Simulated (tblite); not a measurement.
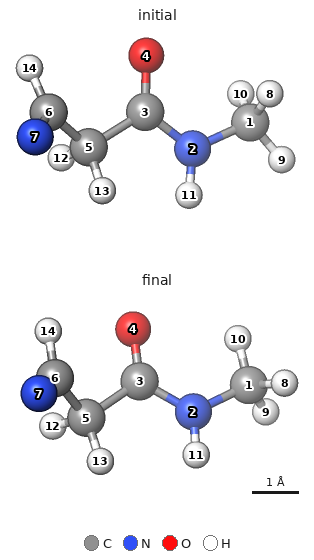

The structure of C4H7N2O (multiplicity 2) before (top) and after (bottom) a relaxation, at one scale.

The picture is a ball-and-stick view, seen at a tilt.

These are results of GFN2-xTB geometry optimisation, gas phase (tblite 0.8.0), not measurements. 

> Describe what moved and what it gained.

The atom that moves furthest after the best rigid fit is H10 (0.78 Å). By element the largest moves are H 0.78 Å, O 0.65 Å, N 0.25 Å, C 0.25 Å. Among the contacts that change: C6–N7 1.453 → 1.215 Å, C5–C6 1.491 → 1.520 Å, N2–C3 1.368 → 1.348 Å, C3–O4 1.229 → 1.212 Å. Bond angles that change, for instance: C5–C6–H14 119.3° → 110.0°, C5–C6–N7 120.5° → 127.2°, C3–C5–C6 113.9° → 108.3°. Among other motions, groups turn about C1–N2 by about 60°, C3–C5 by about 25°. Over 107 geometry steps the energy falls by 145.3 kJ/mol.

Cost: the GFN2-xTB geometry optimisation behind this (14 atoms in its input) took 0.3 s of wall time on one thread of AMD EPYC 9B45, with a peak memory of 0.18 GiB. The host was shared with other jobs.
